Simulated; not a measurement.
BNH5OCl2F: several calculations on one system

Part 1: Relaxation

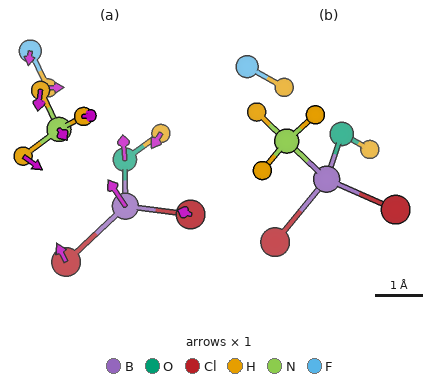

The structure of BNH5OCl2F before (left) and after (right) a relaxation, at one scale. The purple arrows give the displacements, at their true length.

The picture is a ball-and-stick view, seen from a free direction.

The run was meant to prepare an end point of a later path (reaction) calculation, from a guessed geometry; whether the relaxed structure still is that end point isn't judged here.

Theory: RKS BHLYP/def2-SVP.

The input:
```yaml
crystal:
  periodic: [false, false, false]
  atoms:
    - { symbol: B, position_ang: [0.575785, -1.379108, -0.626364] }
    - { symbol: O, position_ang: [1.386395, -0.291907, -1.035091] }
    - { symbol: Cl, position_ang: [-0.760793, -1.831132, -1.656011] }
    - { symbol: Cl, position_ang: [1.078687, -2.394258, 0.717506] }
    - { symbol: H, position_ang: [-0.925776, 1.287866, 0.83125] }
    - { symbol: "N", position_ang: [-1.068514, 0.293773, 0.979686] }
    - { symbol: H, position_ang: [0.4028, 1.739561, -0.895302] }
    - { symbol: F, position_ang: [0.204844, 2.549084, -0.538848] }
    - { symbol: H, position_ang: [2.12725, -0.170737, -0.444435] }
    - { symbol: H, position_ang: [-1.005961, 0.118956, 1.973045] }
    - { symbol: H, position_ang: [-2.014517, 0.077902, 0.694666] }
basis:
  gaussian: { orbitals: def2-SVP }
hamiltonian:
  xc: { name: BHLYP }
relax:
  f_tol: 0.03
  max_steps: 50
```

Run as
```bash
dft run input.yaml --threads 2 --pin off --max-ram 3072MiB --backend cpu --events-out ev --progress --plain --runs-dir out
```

Question: Summarise the run.

Answer: The largest move after the best rigid fit is that of B1, 0.84 Å. Largest moves by element: B 0.84 Å, O 0.74 Å, H 0.59 Å, Cl 0.49 Å, N 0.41 Å, F 0.35 Å. Near-neighbour distances that change, for instance: B1–N6 2.843 → 1.601 Å, B1–Cl3 1.747 → 1.848 Å, B1–Cl4 1.758 → 1.848 Å, H7–F8 0.906 → 0.945 Å. New bonds form, among them: B1–N6 (2.84 → 1.60 Å). Among the angles between lasting bonds that change: Cl3–B1–Cl4 121.3° → 112.3°, O2–B1–Cl4 120.0° → 113.2°, O2–B1–Cl3 117.8° → 113.9°. After 14 accepted moves (15 points after the start) the energy has fallen by 27.3 kcal/mol. The largest force component goes from 2.1 to 0.015 eV/Å. The line search rejected the trial step at point 5 of the run, counted from 0.

Part 2: Relaxation

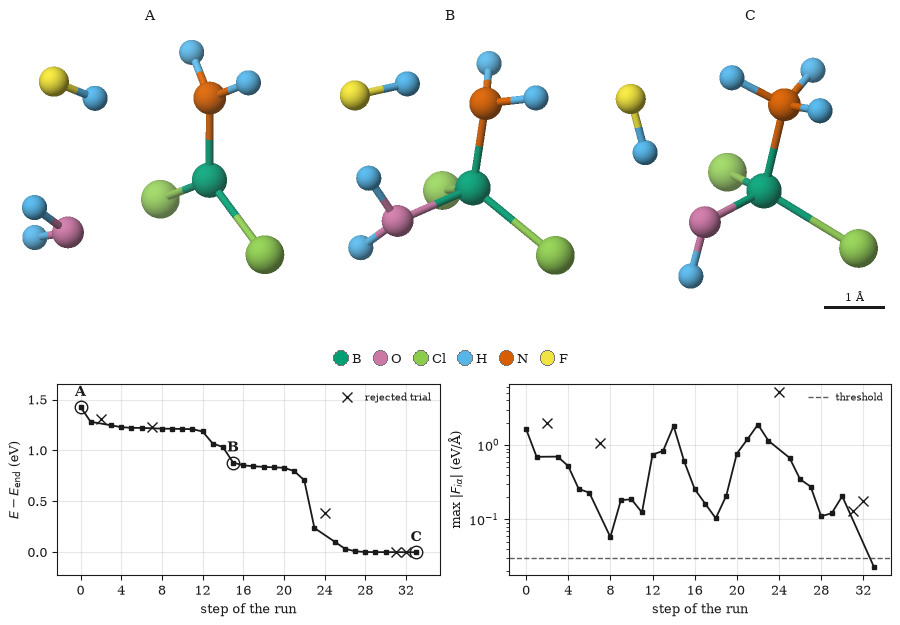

Frames of a relaxation of BNH5OCl2F, marked on the history of the run. A ball-and-stick model, seen at a tilt.

The run was meant to prepare an end point of a later path (reaction) calculation, from a guessed geometry; whether the relaxed structure still is that end point isn't judged here.

Method: RKS BHLYP/def2-SVP.

Input file:
```yaml
crystal:
  periodic: [false, false, false]
  atoms:
    - { symbol: B, position_ang: [-0.38406, -1.362704, 0.127119] }
    - { symbol: O, position_ang: [1.334771, 0.423656, -1.175377] }
    - { symbol: Cl, position_ang: [-0.96234, -1.987125, -1.401583] }
    - { symbol: Cl, position_ang: [1.06875, -2.011933, 0.886406] }
    - { symbol: H, position_ang: [-0.212337, 1.603305, 0.164164] }
    - { symbol: "N", position_ang: [-1.183766, -0.374134, 0.862676] }
    - { symbol: H, position_ang: [1.321739, 1.383023, -1.235417] }
    - { symbol: F, position_ang: [-0.005474, 2.4858, 0.092409] }
    - { symbol: H, position_ang: [2.150266, 0.213812, -0.724126] }
    - { symbol: H, position_ang: [-1.004648, -0.205676, 1.838076] }
    - { symbol: H, position_ang: [-2.1227, -0.168023, 0.565753] }
basis:
  gaussian: { orbitals: def2-SVP }
hamiltonian:
  xc: { name: BHLYP }
relax:
  f_tol: 0.03
  max_steps: 50
```

Run as
```bash
dft run input.yaml --threads 2 --pin off --max-ram 3072MiB --backend cpu --events-out ev --progress --plain --runs-dir out
```

Describe the path.

The energy falls by 1.427 eV in 28 accepted moves (33 points after the start). The largest force component goes from 1.7 to 0.023 eV/Å. The line search rejected the trial steps at points 2, 7, 24, 31, 32 of the run, counted from 0. The largest move after the best rigid fit is that of H9, 1.24 Å. Largest moves by element: H 1.24 Å, B 0.83 Å, Cl 0.72 Å, F 0.71 Å, O 0.64 Å, N 0.57 Å. Among the contacts that change: B1–O2 2.800 → 1.422 Å, H5–N6 2.311 → 1.025 Å, H7–F8 2.177 → 0.946 Å, H5–F8 0.909 → 1.842 Å. New bonds form, among them: B1–O2 (2.80 → 1.42 Å), H5–N6 (2.31 → 1.03 Å), H7–F8 (2.18 → 0.95 Å). Bonds break, among them: H5–F8 (0.91 → 1.84 Å), O2–H7 (0.96 → 1.61 Å). Bond angles that change, for instance: Cl3–B1–N6 119.9° → 106.4°, Cl4–B1–N6 118.7° → 105.9°, B1–N6–H11 119.9° → 110.0°. From step 0 to 15: H7 moves most (0.82 Å), energy −0.546 eV. From step 15 to 33: H9 moves most (0.83 Å), energy −0.882 eV.

| step | E − E(0), eV | largest force component, eV/Å | note |
| --- | --- | --- | --- |
| 0 | 0.0000 | 1.6517 |  |
| 1 | -0.1456 | 0.6962 |  |
| 2 | -0.1135 | 2.0069 | rejected |
| 3 | -0.1797 | 0.7002 |  |
| 4 | -0.1981 | 0.5226 |  |
| 5 | -0.2050 | 0.2571 |  |
| 6 | -0.2056 | 0.2297 |  |
| 7 | -0.1949 | 1.0756 | rejected |
| 8 | -0.2126 | 0.0581 |  |
| 9 | -0.2145 | 0.1823 |  |
| 10 | -0.2157 | 0.1867 |  |
| 11 | -0.2179 | 0.1244 |  |
| 12 | -0.2407 | 0.7463 |  |
| 14 | -0.3934 | 1.8073 |  |
| 15 | -0.5455 | 0.6070 |  |
| 16 | -0.5734 | 0.2562 |  |
| 17 | -0.5824 | 0.1628 |  |
| 18 | -0.5884 | 0.1038 |  |
| 20 | -0.5974 | 0.7690 |  |
| 21 | -0.6289 | 1.1944 |  |
| 22 | -0.7198 | 1.8893 |  |
| 23 | -1.1894 | 1.1441 |  |
| 25 | -1.3244 | 0.6746 |  |
| 26 | -1.3930 | 0.3475 |  |
| 27 | -1.4181 | 0.2769 |  |
| 28 | -1.4249 | 0.1107 |  |
| 29 | -1.4261 | 0.1212 |  |
| 31 | -1.4260 | 0.1309 | rejected |
| 32 | -1.4262 | 0.1781 | rejected |
| 33 | -1.4273 | 0.0231 |  |

Part 3: Path

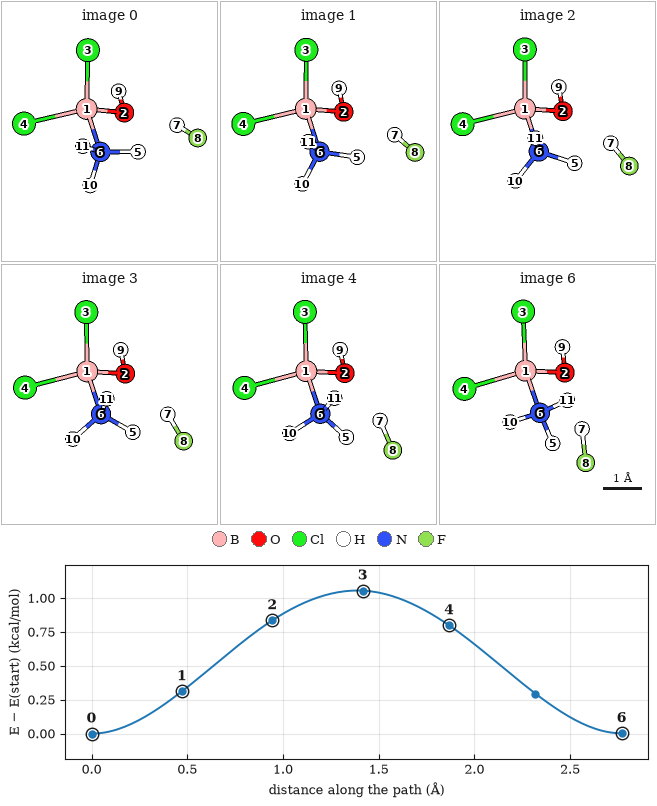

A search for the minimum-energy path of BNH5OCl2F by the nudged elastic band. Images are numbered from 0 (start) to 6 (end). Style: ball-and-stick. Shown from a free direction.

Level of theory: RKS BHLYP/def2-SVP. Run with 5 movable images; climbing image; force threshold 0.05 eV/Å; iteration limit 60; starting path through a guess of the saddle point.

Describe the mechanism and the energy profile.

The barrier is about 1.05 kcal/mol in both directions, with image 3 at the top; the ends have the same energy. No bond forms or breaks between the ends. The band is converged.

Wall-clock times: BHLYP/def2-SVP relaxation (2 runs, 11 atoms), 49 s to 1.7 min each; BHLYP/def2-SVP vibrational analysis, 1.9 min; BHLYP/def2-SVP path search (11 atoms), 3.5 min. They ran on 2 threads of AMD EPYC 7R13 (Zen 3). The times give a sense of scale, and aren't a controlled comparison. The hosts were shared, so the times are rough. The program was a development build.
